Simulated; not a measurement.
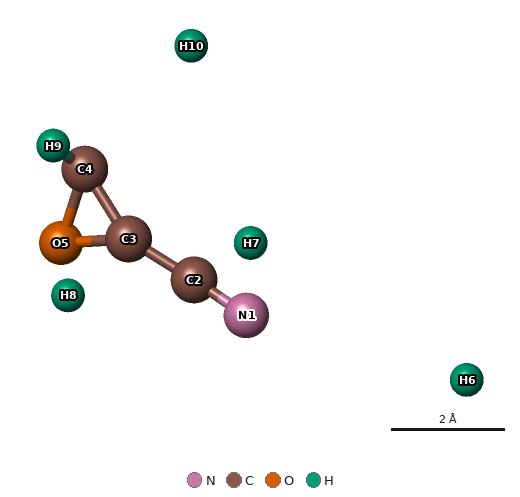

**Figure 1.** The structure as given in the input (ball-and-stick view, seen at a tilt; atoms are numbered from 1 in the order of the input).

## C₃H₅NO: molecular dynamics (part 1 of 5)

- system: C₃H₅NO
- method: UKS B3LYP-D4/STO-3G

It belongs to a series of runs on one base structure; here: dynamics from the last frame of an earlier run. Figures and captions count atoms from 1; the log counts them from 0 in places.

The input
```yaml
crystal:
  periodic: [false, false, false]
  atoms:
    - { symbol: "N", position_ang: [-1.54077, 1.381522, 0.945118] }
    - { symbol: C, position_ang: [-0.75795, 0.536237, 0.535244] }
    - { symbol: C, position_ang: [-0.086094, -0.393769, -0.246425] }
    - { symbol: C, position_ang: [1.029794, -0.859622, -1.111975] }
    - { symbol: O, position_ang: [0.331417, -1.776046, -0.151857] }
    - { symbol: H, position_ang: [-0.816205, 3.740623, 5.136745] }
    - { symbol: H, position_ang: [1.458256, 0.663519, 2.575358] }
    - { symbol: H, position_ang: [-2.935666, -0.471437, -2.542106] }
    - { symbol: H, position_ang: [0.980753, -1.048835, -2.028333] }
    - { symbol: H, position_ang: [4.152788, 0.645131, 0.073927] }
magnetization:
  spin_polarized: true
basis:
  gaussian: { orbitals: STO-3G }
hamiltonian:
  xc: b3lyp
  dispersion: d4
md:
  timestep: 1.0
  n_steps: 100
  ensemble: nve
  temperature: 1500.0
  initial_velocities: maxwell_boltzmann
  seed: 256018
```

Machine: 1 thread of Arm Neoverse V1, 24 GiB of memory available, shared host.

Run as:
```bash
dft run input.yaml --threads 1 --pin off --max-ram 2048MiB --backend cpu --events-out ev --progress --plain --runs-dir out
```

What the program printed
```
Engine: dft, aarch64-unknown-linux-gnu
Functional definition: B3LYP
  parameter a0 = 0.2
  parameter ax = 0.72
  parameter ac = 0.81
  exchange = (1 - a0 - ax)*slater_x + ax*b88_x + a0*exact_x
  correlation = (1 - ac)*vwn_rpa_c + ac*lyp_c
441 factors; integrals over basis functions are off by at most 8.1e-6 eV
mean field evaluation 1: about -6580.0065 eV, gradient 3.5e1 eV
mean field evaluation 2: about -6278.0425 eV, gradient 1.5e2 eV
mean field evaluation 4: about -6578.3941 eV, gradient 2.7e1 eV
mean field evaluation 8: about -6612.7447 eV, gradient 4.1e0 eV
mean field evaluation 16: about -6620.5731 eV, gradient 2.4e0 eV
mean field evaluation 32: about -6597.5387 eV, gradient 6.4e1 eV
mean field evaluation 64: about -6621.4053 eV, gradient 1.5e-3 eV
mean field evaluation 96: about -6621.3697 eV, gradient 1.6e0 eV
mean field evaluation 128: about -6621.4034 eV, gradient 2.6e-1 eV
mean field evaluation 160: about -6620.8263 eV, gradient 3.9e0 eV
mean field evaluation 192: about -6621.4360 eV, gradient 3.6e-1 eV
mean field -6621.45129649 eV, -243.3338469653 hartree, gradient 3.9e-5 eV, S^2 3.022150; 12 other end points of the search recorded, 0 dependent functions left out
the calculation of the forces begins
reference -6621.45157147 eV, -243.3338570703 hartree; 19, 19 occupied and 11, 11 virtual orbitals, 441 factors
md step     0: t =     0.00 fs  T =  1500.0 K  F+E_penalty+E_count = -6621.66159917 eV  E_kin = 1.551120 eV  conserved = -6620.11047918 eV  (667 SCF iters)
these checks for a lower state are left out or cut short: starts, cluster_reference, orbital_swaps, neighbouring_geometries, increment
441 factors; integrals over basis functions are off by at most 9.1e-6 eV
mean field evaluation 224: about -6622.0037 eV, gradient 2.5e-4 eV
mean field -6622.00972651 eV, -243.3543688900 hartree, gradient 1.8e-5 eV, S^2 3.023364; 1 other end points of the search recorded, 0 dependent functions left out
the calculation of the forces begins
reference -6622.01000275 eV, -243.3543790415 hartree; 19, 19 occupied and 11, 11 virtual orbitals, 441 factors
md step     1: t =     1.00 fs  T =  1924.2 K  F+E_penalty+E_count = -6622.22016993 eV  E_kin = 1.989763 eV  conserved = -6620.23040697 eV  (76 SCF iters, 5 dispersion substeps)
[... from here on the SCF iterations and repeated set-up lines of each step are left out, up to the last step ...]
md step     2: t =     2.00 fs  T =  2080.9 K  F+E_penalty+E_count = -6622.37433003 eV  E_kin = 2.151836 eV  conserved = -6620.22249423 eV  (79 SCF iters, 5 dispersion substeps)
md step     3: t =     3.00 fs  T =  1690.0 K  F+E_penalty+E_count = -6621.92806594 eV  E_kin = 1.747606 eV  conserved = -6620.18045982 eV  (79 SCF iters, 5 dispersion substeps)
md step     4: t =     4.00 fs  T =  1230.0 K  F+E_penalty+E_count = -6621.43400158 eV  E_kin = 1.271902 eV  conserved = -6620.16209939 eV  (93 SCF iters, 5 dispersion substeps)
md step     5: t =     5.00 fs  T =   996.1 K  F+E_penalty+E_count = -6621.18781607 eV  E_kin = 1.030063 eV  conserved = -6620.15775297 eV  (85 SCF iters, 5 dispersion substeps)
md step     6: t =     6.00 fs  T =  1068.9 K  F+E_penalty+E_count = -6621.26539006 eV  E_kin = 1.105377 eV  conserved = -6620.16001290 eV  (96 SCF iters, 5 dispersion substeps)
md step     7: t =     7.00 fs  T =  1407.3 K  F+E_penalty+E_count = -6621.62777085 eV  E_kin = 1.455257 eV  conserved = -6620.17251410 eV  (83 SCF iters, 5 dispersion substeps)
md step     8: t =     8.00 fs  T =  1795.8 K  F+E_penalty+E_count = -6622.06538239 eV  E_kin = 1.857036 eV  conserved = -6620.20834623 eV  (94 SCF iters, 5 dispersion substeps)
md step     9: t =     9.00 fs  T =  1748.2 K  F+E_penalty+E_count = -6622.05822092 eV  E_kin = 1.807819 eV  conserved = -6620.25040238 eV  (86 SCF iters, 5 dispersion substeps)
md step    10: t =    10.00 fs  T =  1125.6 K  F+E_penalty+E_count = -6621.30499942 eV  E_kin = 1.163998 eV  conserved = -6620.14100169 eV  (84 SCF iters, 5 dispersion substeps)
md step    11: t =    11.00 fs  T =  1153.5 K  F+E_penalty+E_count = -6621.35416379 eV  E_kin = 1.192812 eV  conserved = -6620.16135140 eV  (92 SCF iters, 5 dispersion substeps)
md step    12: t =    12.00 fs  T =  1699.6 K  F+E_penalty+E_count = -6622.00493253 eV  E_kin = 1.757492 eV  conserved = -6620.24744040 eV  (83 SCF iters, 5 dispersion substeps)
md step    13: t =    13.00 fs  T =  1643.9 K  F+E_penalty+E_count = -6621.90112275 eV  E_kin = 1.699943 eV  conserved = -6620.20117997 eV  (84 SCF iters, 5 dispersion substeps)
md step    14: t =    14.00 fs  T =  1237.0 K  F+E_penalty+E_count = -6621.44948866 eV  E_kin = 1.279123 eV  conserved = -6620.17036540 eV  (90 SCF iters, 5 dispersion substeps)
md step    15: t =    15.00 fs  T =   911.5 K  F+E_penalty+E_count = -6621.10425003 eV  E_kin = 0.942597 eV  conserved = -6620.16165279 eV  (87 SCF iters, 5 dispersion substeps)
md step    16: t =    16.00 fs  T =   825.5 K  F+E_penalty+E_count = -6621.01448846 eV  E_kin = 0.853639 eV  conserved = -6620.16084984 eV  (85 SCF iters, 5 dispersion substeps)
md step    17: t =    17.00 fs  T =   997.4 K  F+E_penalty+E_count = -6621.19520818 eV  E_kin = 1.031422 eV  conserved = -6620.16378639 eV  (78 SCF iters, 5 dispersion substeps)
md step    18: t =    18.00 fs  T =  1372.1 K  F+E_penalty+E_count = -6621.59589660 eV  E_kin = 1.418873 eV  conserved = -6620.17702318 eV  (82 SCF iters, 5 dispersion substeps)
md step    19: t =    19.00 fs  T =  1724.3 K  F+E_penalty+E_count = -6621.99784648 eV  E_kin = 1.783061 eV  conserved = -6620.21478553 eV  (88 SCF iters, 5 dispersion substeps)
md step    20: t =    20.00 fs  T =  1576.5 K  F+E_penalty+E_count = -6621.87715916 eV  E_kin = 1.630260 eV  conserved = -6620.24689871 eV  (100 SCF iters, 5 dispersion substeps)
md step    21: t =    21.00 fs  T =   959.1 K  F+E_penalty+E_count = -6621.11355029 eV  E_kin = 0.991815 eV  conserved = -6620.12292894 eV  (126 SCF iters, 5 dispersion substeps)
md step    22: t =    22.00 fs  T =  1081.2 K  F+E_penalty+E_count = -6621.30028198 eV  E_kin = 1.118090 eV  conserved = -6620.18338524 eV  (106 SCF iters, 5 dispersion substeps)
md step    23: t =    23.00 fs  T =  1531.7 K  F+E_penalty+E_count = -6621.82472275 eV  E_kin = 1.583935 eV  conserved = -6620.24198094 eV  (97 SCF iters, 5 dispersion substeps)
md step    24: t =    24.00 fs  T =  1380.8 K  F+E_penalty+E_count = -6621.62183411 eV  E_kin = 1.427850 eV  conserved = -6620.19517805 eV  (99 SCF iters, 5 dispersion substeps)
md step    25: t =    25.00 fs  T =   970.7 K  F+E_penalty+E_count = -6621.17066974 eV  E_kin = 1.003831 eV  conserved = -6620.16803215 eV  (82 SCF iters, 5 dispersion substeps)
md step    26: t =    26.00 fs  T =   699.3 K  F+E_penalty+E_count = -6620.88253968 eV  E_kin = 0.723103 eV  conserved = -6620.16062996 eV  (104 SCF iters, 5 dispersion substeps)
md step    27: t =    27.00 fs  T =   702.3 K  F+E_penalty+E_count = -6620.88569248 eV  E_kin = 0.726210 eV  conserved = -6620.16067628 eV  (103 SCF iters, 5 dispersion substeps)
md step    28: t =    28.00 fs  T =   981.8 K  F+E_penalty+E_count = -6621.18051576 eV  E_kin = 1.015308 eV  conserved = -6620.16640177 eV  (112 SCF iters, 5 dispersion substeps)
md step    29: t =    29.00 fs  T =  1432.6 K  F+E_penalty+E_count = -6621.66734834 eV  E_kin = 1.481470 eV  conserved = -6620.18707214 eV  (99 SCF iters, 5 dispersion substeps)
md step    30: t =    30.00 fs  T =  1732.8 K  F+E_penalty+E_count = -6622.02054826 eV  E_kin = 1.791865 eV  conserved = -6620.22987697 eV  (106 SCF iters, 5 dispersion substeps)
md step    31: t =    31.00 fs  T =  1463.4 K  F+E_penalty+E_count = -6621.72543326 eV  E_kin = 1.513323 eV  conserved = -6620.21330402 eV  (94 SCF iters, 5 dispersion substeps)
md step    32: t =    32.00 fs  T =  1180.7 K  F+E_penalty+E_count = -6621.32564758 eV  E_kin = 1.220979 eV  conserved = -6620.10586201 eV  (89 SCF iters, 5 dispersion substeps)
md step    33: t =    33.00 fs  T =  1690.0 K  F+E_penalty+E_count = -6621.97262806 eV  E_kin = 1.747607 eV  conserved = -6620.22621471 eV  (85 SCF iters, 5 dispersion substeps)
md step    34: t =    34.00 fs  T =  2025.7 K  F+E_penalty+E_count = -6622.31415987 eV  E_kin = 2.094711 eV  conserved = -6620.22064276 eV  (81 SCF iters, 5 dispersion substeps)
md step    35: t =    35.00 fs  T =  1861.8 K  F+E_penalty+E_count = -6622.10001476 eV  E_kin = 1.925269 eV  conserved = -6620.17593902 eV  (92 SCF iters, 5 dispersion substeps)
md step    36: t =    36.00 fs  T =  1701.4 K  F+E_penalty+E_count = -6621.90923383 eV  E_kin = 1.759380 eV  conserved = -6620.15104725 eV  (108 SCF iters, 5 dispersion substeps)
md step    37: t =    37.00 fs  T =  1944.5 K  F+E_penalty+E_count = -6622.13804814 eV  E_kin = 2.010747 eV  conserved = -6620.12849461 eV  (109 SCF iters, 5 dispersion substeps)
md step    38: t =    38.00 fs  T =  2841.5 K  F+E_penalty+E_count = -6623.08893885 eV  E_kin = 2.938292 eV  conserved = -6620.15184024 eV  (97 SCF iters, 5 dispersion substeps)
md step    39: t =    39.00 fs  T =  4430.6 K  F+E_penalty+E_count = -6624.75295612 eV  E_kin = 4.581611 eV  conserved = -6620.17253884 eV  (154 SCF iters, 5 dispersion substeps)
md step    40: t =    40.00 fs  T =  6192.1 K  F+E_penalty+E_count = -6626.71812996 eV  E_kin = 6.403169 eV  conserved = -6620.31615458 eV  (91 SCF iters, 7 dispersion substeps)
md step    41: t =    41.00 fs  T =  6111.4 K  F+E_penalty+E_count = -6626.93164854 eV  E_kin = 6.319646 eV  conserved = -6620.61319621 eV  (87 SCF iters, 7 dispersion substeps)
md step    42: t =    42.00 fs  T =  3843.0 K  F+E_penalty+E_count = -6623.75172383 eV  E_kin = 3.973982 eV  conserved = -6619.77893588 eV  (117 SCF iters, 7 dispersion substeps)
md step    43: t =    43.00 fs  T =  4244.5 K  F+E_penalty+E_count = -6624.67854109 eV  E_kin = 4.389143 eV  conserved = -6620.29059216 eV  (92 SCF iters, 7 dispersion substeps)
md step    44: t =    44.00 fs  T =  4890.9 K  F+E_penalty+E_count = -6625.34348441 eV  E_kin = 5.057543 eV  conserved = -6620.28713467 eV  (149 SCF iters, 7 dispersion substeps)
md step    45: t =    45.00 fs  T =  4240.9 K  F+E_penalty+E_count = -6624.57678796 eV  E_kin = 4.385413 eV  conserved = -6620.19256909 eV  (142 SCF iters, 7 dispersion substeps)
md step    46: t =    46.00 fs  T =  2982.7 K  F+E_penalty+E_count = -6623.21417768 eV  E_kin = 3.084323 eV  conserved = -6620.13104871 eV  (120 SCF iters, 7 dispersion substeps)
md step    47: t =    47.00 fs  T =  1943.6 K  F+E_penalty+E_count = -6622.11880096 eV  E_kin = 2.009867 eV  conserved = -6620.11012784 eV  (137 SCF iters, 7 dispersion substeps)
md step    48: t =    48.00 fs  T =  1377.3 K  F+E_penalty+E_count = -6621.53801054 eV  E_kin = 1.424190 eV  conserved = -6620.11501463 eV  (117 SCF iters, 7 dispersion substeps)
md step    49: t =    49.00 fs  T =  1244.8 K  F+E_penalty+E_count = -6621.40432177 eV  E_kin = 1.287269 eV  conserved = -6620.11824647 eV  (98 SCF iters, 7 dispersion substeps)
md step    50: t =    50.00 fs  T =  1497.0 K  F+E_penalty+E_count = -6621.66530078 eV  E_kin = 1.548065 eV  conserved = -6620.11842996 eV  (100 SCF iters, 7 dispersion substeps)
md step    51: t =    51.00 fs  T =  2127.6 K  F+E_penalty+E_count = -6622.31781104 eV  E_kin = 2.200096 eV  conserved = -6620.11890897 eV  (150 SCF iters, 7 dispersion substeps)
md step    52: t =    52.00 fs  T =  3088.4 K  F+E_penalty+E_count = -6623.33652164 eV  E_kin = 3.193615 eV  conserved = -6620.14410079 eV  (110 SCF iters, 7 dispersion substeps)
md step    53: t =    53.00 fs  T =  4053.5 K  F+E_penalty+E_count = -6624.38117319 eV  E_kin = 4.191608 eV  conserved = -6620.19075898 eV  (131 SCF iters, 7 dispersion substeps)
md step    54: t =    54.00 fs  T =  4606.8 K  F+E_penalty+E_count = -6624.94031783 eV  E_kin = 4.763809 eV  conserved = -6620.17770278 eV  (129 SCF iters, 7 dispersion substeps)
md step    55: t =    55.00 fs  T =  4864.1 K  F+E_penalty+E_count = -6625.33775422 eV  E_kin = 5.029916 eV  conserved = -6620.30903232 eV  (98 SCF iters, 7 dispersion substeps)
md step    56: t =    56.00 fs  T =  3537.6 K  F+E_penalty+E_count = -6623.89744023 eV  E_kin = 3.658124 eV  conserved = -6620.24051005 eV  (100 SCF iters, 7 dispersion substeps)
md step    57: t =    57.00 fs  T =  3644.2 K  F+E_penalty+E_count = -6624.01074767 eV  E_kin = 3.768434 eV  conserved = -6620.24350692 eV  (98 SCF iters, 7 dispersion substeps)
md step    58: t =    58.00 fs  T =  5162.5 K  F+E_penalty+E_count = -6625.70300342 eV  E_kin = 5.338409 eV  conserved = -6620.36578794 eV  (95 SCF iters, 7 dispersion substeps)
md step    59: t =    59.00 fs  T =  4458.8 K  F+E_penalty+E_count = -6624.77578627 eV  E_kin = 4.610711 eV  conserved = -6620.16626939 eV  (106 SCF iters, 7 dispersion substeps)
md step    60: t =    60.00 fs  T =  3377.2 K  F+E_penalty+E_count = -6623.61600208 eV  E_kin = 3.492258 eV  conserved = -6620.12493796 eV  (94 SCF iters, 7 dispersion substeps)
md step    61: t =    61.00 fs  T =  2673.0 K  F+E_penalty+E_count = -6622.88856522 eV  E_kin = 2.764119 eV  conserved = -6620.12563979 eV  (98 SCF iters, 7 dispersion substeps)
md step    62: t =    62.00 fs  T =  2401.5 K  F+E_penalty+E_count = -6622.61339400 eV  E_kin = 2.483387 eV  conserved = -6620.13120111 eV  (103 SCF iters, 7 dispersion substeps)
md step    63: t =    63.00 fs  T =  2428.4 K  F+E_penalty+E_count = -6622.65352106 eV  E_kin = 2.511154 eV  conserved = -6620.14356062 eV  (76 SCF iters, 7 dispersion substeps)
md step    64: t =    64.00 fs  T =  2577.3 K  F+E_penalty+E_count = -6622.81540838 eV  E_kin = 2.665169 eV  conserved = -6620.15143295 eV  (78 SCF iters, 7 dispersion substeps)
md step    65: t =    65.00 fs  T =  2729.0 K  F+E_penalty+E_count = -6622.96970700 eV  E_kin = 2.822021 eV  conserved = -6620.14887982 eV  (80 SCF iters, 7 dispersion substeps)
md step    66: t =    66.00 fs  T =  2920.4 K  F+E_penalty+E_count = -6623.14965839 eV  E_kin = 3.019885 eV  conserved = -6620.13096740 eV  (82 SCF iters, 7 dispersion substeps)
md step    67: t =    67.00 fs  T =  3338.3 K  F+E_penalty+E_count = -6623.58226206 eV  E_kin = 3.452065 eV  conserved = -6620.13139068 eV  (82 SCF iters, 7 dispersion substeps)
md step    68: t =    68.00 fs  T =  3984.1 K  F+E_penalty+E_count = -6624.28167148 eV  E_kin = 4.119835 eV  conserved = -6620.16303051 eV  (79 SCF iters, 7 dispersion substeps)
md step    69: t =    69.00 fs  T =  4441.7 K  F+E_penalty+E_count = -6624.82406441 eV  E_kin = 4.593063 eV  conserved = -6620.23219504 eV  (106 SCF iters, 7 dispersion substeps)
md step    70: t =    70.00 fs  T =  3840.5 K  F+E_penalty+E_count = -6624.30936805 eV  E_kin = 3.971354 eV  conserved = -6620.33920775 eV  (82 SCF iters, 7 dispersion substeps)
md step    71: t =    71.00 fs  T =  2221.3 K  F+E_penalty+E_count = -6622.24782333 eV  E_kin = 2.297031 eV  conserved = -6619.95198558 eV  (84 SCF iters, 7 dispersion substeps)
md step    72: t =    72.00 fs  T =  3112.3 K  F+E_penalty+E_count = -6623.47913333 eV  E_kin = 3.218319 eV  conserved = -6620.26200818 eV  (92 SCF iters, 7 dispersion substeps)
md step    73: t =    73.00 fs  T =  4823.1 K  F+E_penalty+E_count = -6625.30048656 eV  E_kin = 4.987428 eV  conserved = -6620.31425247 eV  (103 SCF iters, 7 dispersion substeps)
md step    74: t =    74.00 fs  T =  5159.9 K  F+E_penalty+E_count = -6625.56129164 eV  E_kin = 5.335772 eV  conserved = -6620.22671326 eV  (86 SCF iters, 7 dispersion substeps)
md step    75: t =    75.00 fs  T =  4891.3 K  F+E_penalty+E_count = -6625.24939897 eV  E_kin = 5.058016 eV  conserved = -6620.19257659 eV  (87 SCF iters, 7 dispersion substeps)
md step    76: t =    76.00 fs  T =  4510.3 K  F+E_penalty+E_count = -6624.84531964 eV  E_kin = 4.664056 eV  conserved = -6620.18245765 eV  (75 SCF iters, 7 dispersion substeps)
md step    77: t =    77.00 fs  T =  4191.9 K  F+E_penalty+E_count = -6624.51184319 eV  E_kin = 4.334762 eV  conserved = -6620.17827490 eV  (79 SCF iters, 7 dispersion substeps)
md step    78: t =    78.00 fs  T =  4008.5 K  F+E_penalty+E_count = -6624.31723200 eV  E_kin = 4.145068 eV  conserved = -6620.17335746 eV  (193 SCF iters, 7 dispersion substeps)
md step    79: t =    79.00 fs  T =  4028.4 K  F+E_penalty+E_count = -6624.33365507 eV  E_kin = 4.165732 eV  conserved = -6620.16911697 eV  (96 SCF iters, 7 dispersion substeps)
md step    80: t =    80.00 fs  T =  4283.0 K  F+E_penalty+E_count = -6624.60511013 eV  E_kin = 4.429013 eV  conserved = -6620.17729087 eV  (75 SCF iters, 7 dispersion substeps)
md step    81: t =    81.00 fs  T =  4608.2 K  F+E_penalty+E_count = -6624.99585527 eV  E_kin = 4.765211 eV  conserved = -6620.23183801 eV  (100 SCF iters, 7 dispersion substeps)
md step    82: t =    82.00 fs  T =  4250.0 K  F+E_penalty+E_count = -6624.71996817 eV  E_kin = 4.394856 eV  conserved = -6620.32630614 eV  (87 SCF iters, 7 dispersion substeps)
md step    83: t =    83.00 fs  T =  3213.1 K  F+E_penalty+E_count = -6623.33469296 eV  E_kin = 3.322608 eV  conserved = -6620.01327830 eV  (74 SCF iters, 7 dispersion substeps)
md step    84: t =    84.00 fs  T =  4048.9 K  F+E_penalty+E_count = -6624.50844965 eV  E_kin = 4.186931 eV  conserved = -6620.32271218 eV  (64 SCF iters, 7 dispersion substeps)
md step    85: t =    85.00 fs  T =  4863.0 K  F+E_penalty+E_count = -6625.33559508 eV  E_kin = 5.028726 eV  conserved = -6620.30806252 eV  (65 SCF iters, 7 dispersion substeps)
md step    86: t =    86.00 fs  T =  4488.7 K  F+E_penalty+E_count = -6624.82728594 eV  E_kin = 4.641708 eV  conserved = -6620.18677161 eV  (68 SCF iters, 7 dispersion substeps)
md step    87: t =    87.00 fs  T =  4029.6 K  F+E_penalty+E_count = -6624.38490532 eV  E_kin = 4.166962 eV  conserved = -6620.21913731 eV  (69 SCF iters, 7 dispersion substeps)
md step    88: t =    88.00 fs  T =  3491.5 K  F+E_penalty+E_count = -6623.81880588 eV  E_kin = 3.610500 eV  conserved = -6620.20949983 eV  (80 SCF iters, 7 dispersion substeps)
md step    89: t =    89.00 fs  T =  2942.2 K  F+E_penalty+E_count = -6623.22230005 eV  E_kin = 3.042497 eV  conserved = -6620.18099679 eV  (81 SCF iters, 7 dispersion substeps)
md step    90: t =    90.00 fs  T =  2728.3 K  F+E_penalty+E_count = -6622.98696839 eV  E_kin = 2.821301 eV  conserved = -6620.16686130 eV  (79 SCF iters, 7 dispersion substeps)
md step    91: t =    91.00 fs  T =  3033.9 K  F+E_penalty+E_count = -6623.30813112 eV  E_kin = 3.137336 eV  conserved = -6620.17198880 eV  (79 SCF iters, 7 dispersion substeps)
md step    92: t =    92.00 fs  T =  3747.0 K  F+E_penalty+E_count = -6624.09060419 eV  E_kin = 3.874716 eV  conserved = -6620.21708191 eV  (69 SCF iters, 7 dispersion substeps)
md step    93: t =    93.00 fs  T =  4212.3 K  F+E_penalty+E_count = -6624.65798701 eV  E_kin = 4.355840 eV  conserved = -6620.30334057 eV  (75 SCF iters, 7 dispersion substeps)
md step    94: t =    94.00 fs  T =  3996.3 K  F+E_penalty+E_count = -6624.26122192 eV  E_kin = 4.132524 eV  conserved = -6620.12989117 eV  (71 SCF iters, 7 dispersion substeps)
md step    95: t =    95.00 fs  T =  4616.2 K  F+E_penalty+E_count = -6625.03257089 eV  E_kin = 4.773550 eV  conserved = -6620.26021447 eV  (77 SCF iters, 7 dispersion substeps)
md step    96: t =    96.00 fs  T =  5202.8 K  F+E_penalty+E_count = -6625.72032367 eV  E_kin = 5.380126 eV  conserved = -6620.34139102 eV  (79 SCF iters, 7 dispersion substeps)
md step    97: t =    97.00 fs  T =  4444.5 K  F+E_penalty+E_count = -6624.79114085 eV  E_kin = 4.595951 eV  conserved = -6620.19638372 eV  (79 SCF iters, 7 dispersion substeps)
md step    98: t =    98.00 fs  T =  3563.4 K  F+E_penalty+E_count = -6623.85503450 eV  E_kin = 3.684867 eV  conserved = -6620.17136075 eV  (81 SCF iters, 7 dispersion substeps)
```

The B3LYP-D4/STO-3G dynamics run behind this (10 atoms in its input) took 9.4 min (wall time) on one thread of Arm Neoverse V1. The machine was shared, so the time is rough. The program was a development build.
